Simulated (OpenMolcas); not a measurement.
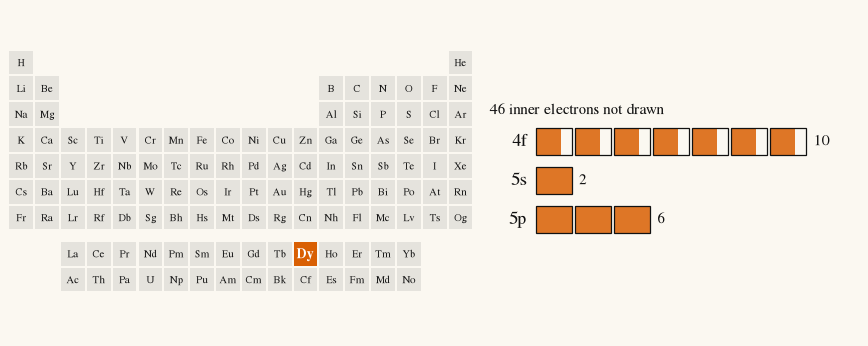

**Figure 1.** Left, the place of dysprosium in the periodic table; right, the outer shells of the leading configuration of the lowest level: a box for each of the 2l + 1 orbitals, shaded by the share of the shell that is filled, with the electron count at the right.

# Multiconfigurational calculation for Dy²⁺ complex (part 1 of 2)

Dy²⁺ with 6 ligands (F; octahedron, 2.339 Å), embedded in CsCaF3 by model potentials and point charges, whose field is part of the energies. Computed at this level: state-averaged CASSCF, active space 10 electrons in the shell 4f, basis ANO-RCC-VDZP on the metal and ANO-RCC-VDZP on the ligands, DKH2 scalar Hamiltonian, spin-orbit coupling by RASSI with atomic mean-field integrals (OpenMolcas).

**Input**
```
&GATEWAY
Basis set
Dy.ANO-RCC-VDZP.
Dy1 0.0 0.0 0.0 Angstrom
End of basis
Basis set
F.ANO-RCC-VDZP.
L1 2.339000 0.000000 0.000000 Angstrom
L2 0.000000 2.339000 0.000000 Angstrom
L3 0.000000 0.000000 2.339000 Angstrom
End of basis
Basis set
Ca.EMB-AIMP.Lopez-Moraza.10s7p.1s1p.ECP.CsCaF3.
PseudoCharge
* 3 symmetry-unique lattice sites within 7.6 angstrom
End of basis
Basis set
Cs.EMB-AIMP.Lopez-Moraza.0s.0s.ECP.CsCaF3.
PseudoCharge
* 16 symmetry-unique lattice sites within 7.6 angstrom
End of basis
Basis set
Ca.EMB-AIMP.Lopez-Moraza.0s.0s.ECP.CsCaF3.
PseudoCharge
* 6 symmetry-unique lattice sites within 7.6 angstrom
End of basis
Basis set
F.EMB-AIMP.Lopez-Moraza.0s.0s.ECP.CsCaF3.
PseudoCharge
* 27 symmetry-unique lattice sites within 7.6 angstrom
End of basis
Symmetry
XYZ
AngMom=0.0 0.0 0.0
AMFI
RICD
XField
1537 Angstrom 0
* Evjen-weighted lattice charges
&SEWARD
&RASSCF
FileOrb=start.orb
Symmetry=1
Spin=5
nActEl=10 0 0
Inactive=30 27
Ras2=0 7
CIRoot=35 35 1
SDav=35
CIMx=300
Iter=150 100
PrWF=0.3
OrbListing=Nothing
MaxOrb=1
LevShft=1.0
>>> COPY $Project.JobIph JOB001
&RASSCF
FileOrb=start.orb
Symmetry=1
Spin=3
nActEl=10 0 0
Inactive=30 27
Ras2=0 7
CIRoot=162 162 1
SDav=210
CIMx=300
Iter=150 100
PrWF=0.3
OrbListing=Nothing
MaxOrb=0
CIOnly
LevShft=1.0
>>> COPY $Project.JobIph JOB002
&RASSCF
FileOrb=start.orb
Symmetry=1
Spin=1
nActEl=10 0 0
Inactive=30 27
Ras2=0 7
CIRoot=162 162 1
SDav=196
CIMx=300
Iter=150 100
PrWF=0.3
OrbListing=Nothing
MaxOrb=0
CIOnly
LevShft=1.0
>>> COPY $Project.JobIph JOB003
&RASSI
NrOfJobIphs=3 33 106 31
1 2 3 4 5 6 7 8 9 10 11 12 13 14 15 16 17 18 19 20 21 22 23 24 25 26 27
28 29 30 31 32 33
1 2 3 4 5 6 7 8 9 10 11 12 13 14 15 16 17 18 19 20 21 22 23 24 25 26 27
28 29 30 31 32 33 34 35 36 37 38 39 40 41 42 43 44 45 46 47 48 49 50 51
52 53 54 55 56 57 58 59 60 61 62 63 64 65 66 67 68 69 70 71 72 73 74 75
76 77 78 79 80 81 82 83 84 85 86 87 88 89 90 91 92 93 94 95 96 97 98 99
100 101 102 103 104 105 106
1 2 3 4 5 6 7 8 9 10 11 12 13 14 15 16 17 18 19 20 21 22 23 24 25 26 27
28 29 30 31
IphNames
JOB001
JOB002
JOB003
EJob
SpinOrbit
DIPRint=1.0
SOCoupling=1000.0
Subsets=2
Property=9
'ANGMOM' 1 'ANGMOM' 2 'ANGMOM' 3 'MLTPL  1' 1 'MLTPL  1' 2 'MLTPL  1' 3
'AMFI' 1 'AMFI' 2 'AMFI' 3
SOProperty=3
'ANGMOM' 1 'ANGMOM' 2 'ANGMOM' 3
```

The file start.orb holds starting orbitals from an earlier step. A driver script formed the levels outside the program, from RASSI's spin-orbit matrix and the active-space energies, averaged over the components of each term or state.

Launched with:
```bash
OMP_NUM_THREADS=1 MOLCAS_MEM=2457 MOLCAS_PROJECT=a pymolcas a.inp > a.log  # once for each step of the input, in one work folder
```

**Log (extracts)**
```
--- SEWARD ---
Basis set label: DY.ANO-RCC...7S6P4D2F1G.

      Electronic valence basis set:
      ------------------
      Associated Effective Charge  66.000000 au
      Associated Actual Charge     66.000000 au
      Nuclear Model: Point charge

      Shell  nPrim  nBasis  Cartesian Spherical Contaminant
         s      25       7        X
         p      22       6        X
         d      15       4                 X
         f      11       2                 X
         g       4       1                 X
                  Relativistic Douglas-Kroll-Hess integrals:
                    - DKH order of Hamiltonian: 2
                    - DKH order of Properties : 0
                  Atomic mean-field integrals
--- RASSCF ---
Wave function specifications:
      -----------------------------

      Number of closed shell electrons         114
      Number of electrons in active shells      10
      Max number of holes in RAS1 space          0
      Max nr of electrons in RAS3 space          0
      Number of inactive orbitals               57
      Number of active orbitals                  7
      Number of secondary orbitals             112
      Spin quantum number                      2.0
      State symmetry                             1
Orbital specifications:
      -----------------------

      Symmetry species                           1   2
                                                ag  au
      Frozen orbitals                            0   0
      Inactive orbitals                         30  27
      Active orbitals                            0   7
      RAS1 orbitals                              0   0
      RAS2 orbitals                              0   7
      RAS3 orbitals                              0   0
      Secondary orbitals                        60  52
      Deleted orbitals                           0   0
      Number of basis functions                 90  86
      Number of CSFs                            35
      Number of root(s) required                35
      Iter CI   SX   CI       RASSCF       Energy    max ROT     max BLB   max BLB  Level Ln srch  Step   QN
          iter iter root      energy       change     param      element    value   shift minimum  type update
 Nr of preliminary CI iterations:   1
      Total energies have been shifted. Add               -12000.00 au
        1   1   10    0  -744.75272820    0.00E+00  -6.01E-02   15  83 2  3.36E-01*  0.57   0.00    SX    NO
        2   1   10    0  -745.47135055   -7.19E-01*  2.70E-02   15  83 2  1.13E-01*  0.57   0.00    SX    NO
        3   1   11    0  -745.53227524   -6.09E-02*  1.67E-02   29  36 2 -7.01E-02*  0.41   0.00    SX    NO
        4   1   10    0  -745.54077077   -8.50E-03*  1.62E-02   31  38 2  7.24E-02*  0.53   0.00    SX    NO
        5   1   11    0  -745.54239838   -1.63E-03*  1.50E-02   31  38 2 -6.90E-02*  0.40   0.53    SX   YES
        6   1   10    0  -745.54388607   -1.49E-03* -1.28E-02   31  38 2  6.10E-02*  0.52   0.54    SX   YES
        7   1   11    0  -745.54525048   -1.36E-03* -1.10E-02   31  38 2 -4.98E-02*  0.42   0.55    SX   YES
        8   1   10    0  -745.54572618   -4.76E-04*  5.10E-03   31  38 2  4.61E-02*  0.51   0.52    LS   YES
        9   1    8    0  -745.54809869   -2.37E-03* -5.56E-04   30  33 1  1.62E-03*  0.47   1.03    QN   YES
       10   1    7    0  -745.54810766   -8.97E-06* -3.75E-04   30  33 1  6.66E-04*  0.46   1.38    QN   YES
       11   1    7    0  -745.54810917   -1.51E-06* -5.80E-05   29  36 2 -1.16E-04*  0.46   1.13    QN   YES
       12   1    6    0  -745.54810923   -6.67E-08*  8.69E-05   15  49 2 -3.30E-05   0.46   2.50    LS   YES
       13   1    7    0  -745.54810917    6.22E-08* -4.79E-05   30  33 1 -1.24E-04*  0.46   0.21    LS   YES
       14   1    6    0  -745.54810923   -6.09E-08* -3.15E-05   30  33 1 -5.76E-05   0.46   1.45    QN   YES
       15   1    5    0  -745.54810924   -1.24E-08* -5.20E-06   19  31 1  1.02E-05   0.46   1.25    QN   YES
       16   1    4    0  -745.54810925   -1.55E-09  -2.14E-06   25  32 1  3.19E-06   0.46   1.08    QN   YES
      Convergence after 16 iterations
       17   1    4    0  -745.54810925   -3.51E-10  -2.14E-06   21  81 2 -1.08E-06   0.46   1.08    QN   YES
      Natural orbitals and occupation numbers for root  1
      sym 2:   1.847965   1.000000   1.152035   1.152035   1.152035   1.847965   1.847965
      Natural orbitals and occupation numbers for root  2
      sym 2:   1.067405   1.160178   1.620994   1.380686   1.357655   1.574674   1.838407
      Natural orbitals and occupation numbers for root  3
      sym 2:   1.838279   1.621222   1.067531   1.160024   1.357281   1.575396   1.380267
::    RASSCF root number  1 Total energy: -12745.62384239
::    RASSCF root number  2 Total energy: -12745.62341865
::    RASSCF root number  3 Total energy: -12745.62341865
::    RASSCF root number  4 Total energy: -12745.62341865
::    RASSCF root number  5 Total energy: -12745.62311021
::    RASSCF root number  6 Total energy: -12745.62311021
::    RASSCF root number  7 Total energy: -12745.62216542
::    RASSCF root number  8 Total energy: -12745.62216542
::    RASSCF root number  9 Total energy: -12745.62216542
::    RASSCF root number 10 Total energy: -12745.62203885
::    RASSCF root number 11 Total energy: -12745.62199202
::    RASSCF root number 12 Total energy: -12745.62199202
::    RASSCF root number 13 Total energy: -12745.62199202
::    RASSCF root number 14 Total energy: -12745.54867363
::    RASSCF root number 15 Total energy: -12745.54867363
::    RASSCF root number 16 Total energy: -12745.54867363
::    RASSCF root number 17 Total energy: -12745.54814736
::    RASSCF root number 18 Total energy: -12745.54785855
::    RASSCF root number 19 Total energy: -12745.54785855
::    RASSCF root number 20 Total energy: -12745.54785855
::    RASSCF root number 21 Total energy: -12745.54735785
::    RASSCF root number 22 Total energy: -12745.50698557
::    RASSCF root number 23 Total energy: -12745.50698557
::    RASSCF root number 24 Total energy: -12745.50698557
::    RASSCF root number 25 Total energy: -12745.50562555
::    RASSCF root number 26 Total energy: -12745.50562555
::    RASSCF root number 27 Total energy: -12745.50460514
::    RASSCF root number 28 Total energy: -12745.50460514
::    RASSCF root number 29 Total energy: -12745.50460514
::    RASSCF root number 30 Total energy: -12745.50320093
--- RASSCF ---
Wave function specifications:
      -----------------------------

      Number of closed shell electrons         114
      Number of electrons in active shells      10
      Max number of holes in RAS1 space          0
      Max nr of electrons in RAS3 space          0
      Number of inactive orbitals               57
      Number of active orbitals                  7
      Number of secondary orbitals             112
      Spin quantum number                      1.0
      State symmetry                             1
Orbital specifications:
      -----------------------

      Symmetry species                           1   2
                                                ag  au
      Frozen orbitals                            0   0
      Inactive orbitals                         30  27
      Active orbitals                            0   7
      RAS1 orbitals                              0   0
      RAS2 orbitals                              0   7
      RAS3 orbitals                              0   0
      Secondary orbitals                        60  52
      Deleted orbitals                           0   0
      Number of basis functions                 90  86
      Number of CSFs                           210
      Number of root(s) required               162
      Iter CI   SX   CI       RASSCF       Energy    max ROT     max BLB   max BLB  Level Ln srch  Step   QN
          iter iter root      energy       change     param      element    value   shift minimum  type update
 Nr of preliminary CI iterations:   1
        1   1    0    0-12745.44720033    0.00E+00   0.00E+00   29  36 2 -1.00E-02*  0.00   0.00    SX    NO
      Natural orbitals and occupation numbers for root  1
      sym 2:   1.406932   1.427324   1.449654   1.450025   1.407269   1.404569   1.454228
      Natural orbitals and occupation numbers for root  2
      sym 2:   1.404569   1.427324   1.454228   1.407269   1.406932   1.449653   1.450025
      Natural orbitals and occupation numbers for root  3
      sym 2:   1.450108   1.427322   1.406817   1.404391   1.406817   1.454439   1.450108
::    RASSCF root number  1 Total energy: -12745.53450519
::    RASSCF root number  2 Total energy: -12745.53450519
::    RASSCF root number  3 Total energy: -12745.53450519
::    RASSCF root number  4 Total energy: -12745.53448987
::    RASSCF root number  5 Total energy: -12745.53448987
::    RASSCF root number  6 Total energy: -12745.53448987
::    RASSCF root number  7 Total energy: -12745.53416585
::    RASSCF root number  8 Total energy: -12745.53414044
::    RASSCF root number  9 Total energy: -12745.53414044
::    RASSCF root number 10 Total energy: -12745.53414044
::    RASSCF root number 11 Total energy: -12745.53412369
::    RASSCF root number 12 Total energy: -12745.53412369
::    RASSCF root number 13 Total energy: -12745.53405224
::    RASSCF root number 14 Total energy: -12745.53405224
::    RASSCF root number 15 Total energy: -12745.53405224
::    RASSCF root number 16 Total energy: -12745.51003016
::    RASSCF root number 17 Total energy: -12745.51003016
::    RASSCF root number 18 Total energy: -12745.51003016
::    RASSCF root number 19 Total energy: -12745.50998618
::    RASSCF root number 20 Total energy: -12745.50998618
::    RASSCF root number 21 Total energy: -12745.50998618
::    RASSCF root number 22 Total energy: -12745.50938271
::    RASSCF root number 23 Total energy: -12745.50938271
::    RASSCF root number 24 Total energy: -12745.50917689
::    RASSCF root number 25 Total energy: -12745.50917689
::    RASSCF root number 26 Total energy: -12745.50917689
::    RASSCF root number 27 Total energy: -12745.50039663
::    RASSCF root number 28 Total energy: -12745.50039663
::    RASSCF root number 29 Total energy: -12745.50039663
::    RASSCF root number 30 Total energy: -12745.50032860
--- RASSCF ---
Wave function specifications:
      -----------------------------

      Number of closed shell electrons         114
      Number of electrons in active shells      10
      Max number of holes in RAS1 space          0
      Max nr of electrons in RAS3 space          0
      Number of inactive orbitals               57
      Number of active orbitals                  7
      Number of secondary orbitals             112
      Spin quantum number                      0.0
      State symmetry                             1
Orbital specifications:
      -----------------------

      Symmetry species                           1   2
                                                ag  au
      Frozen orbitals                            0   0
      Inactive orbitals                         30  27
      Active orbitals                            0   7
      RAS1 orbitals                              0   0
      RAS2 orbitals                              0   7
      RAS3 orbitals                              0   0
      Secondary orbitals                        60  52
      Deleted orbitals                           0   0
      Number of basis functions                 90  86
      Number of CSFs                           196
      Number of root(s) required               162
      Iter CI   SX   CI       RASSCF       Energy    max ROT     max BLB   max BLB  Level Ln srch  Step   QN
          iter iter root      energy       change     param      element    value   shift minimum  type update
 Nr of preliminary CI iterations:   1
        1   1    0    0-12745.37224586    0.00E+00   0.00E+00   29  36 2 -1.71E-02*  0.00   0.00    SX    NO
      Natural orbitals and occupation numbers for root  1
      sym 2:   1.652356   1.145054   1.294314   1.279360   1.289490   1.702179   1.637247
      Natural orbitals and occupation numbers for root  2
      sym 2:   1.615544   1.138522   1.274328   1.293888   1.301343   1.650333   1.726040
      Natural orbitals and occupation numbers for root  3
      sym 2:   1.729006   1.137547   1.302333   1.293905   1.274276   1.649377   1.613556
::    RASSCF root number  1 Total energy: -12745.48064445
::    RASSCF root number  2 Total energy: -12745.48064445
::    RASSCF root number  3 Total energy: -12745.48064445
::    RASSCF root number  4 Total energy: -12745.48053965
::    RASSCF root number  5 Total energy: -12745.48053965
::    RASSCF root number  6 Total energy: -12745.48036903
::    RASSCF root number  7 Total energy: -12745.48036903
::    RASSCF root number  8 Total energy: -12745.48036903
::    RASSCF root number  9 Total energy: -12745.48026909
::    RASSCF root number 10 Total energy: -12745.48026909
::    RASSCF root number 11 Total energy: -12745.48026909
::    RASSCF root number 12 Total energy: -12745.47992287
::    RASSCF root number 13 Total energy: -12745.47965426
::    RASSCF root number 14 Total energy: -12745.47965426
::    RASSCF root number 15 Total energy: -12745.47965426
::    RASSCF root number 16 Total energy: -12745.47960758
::    RASSCF root number 17 Total energy: -12745.47960758
::    RASSCF root number 18 Total energy: -12745.46473788
::    RASSCF root number 19 Total energy: -12745.46473788
::    RASSCF root number 20 Total energy: -12745.46473788
::    RASSCF root number 21 Total energy: -12745.46308272
::    RASSCF root number 22 Total energy: -12745.46308272
::    RASSCF root number 23 Total energy: -12745.45312916
::    RASSCF root number 24 Total energy: -12745.45223442
::    RASSCF root number 25 Total energy: -12745.45223442
::    RASSCF root number 26 Total energy: -12745.45223442
::    RASSCF root number 27 Total energy: -12745.45144141
::    RASSCF root number 28 Total energy: -12745.45144140
::    RASSCF root number 29 Total energy: -12745.45034273
::    RASSCF root number 30 Total energy: -12745.45034273
```

(Continued in part 2.) Outcome of the run: converged.

Cost: the OpenMolcas run behind this (15 atoms in its input) needed 2 min of wall time on one thread of Intel Xeon Platinum 8375C (Ice Lake). The host was shared with other jobs, which can slow a run.
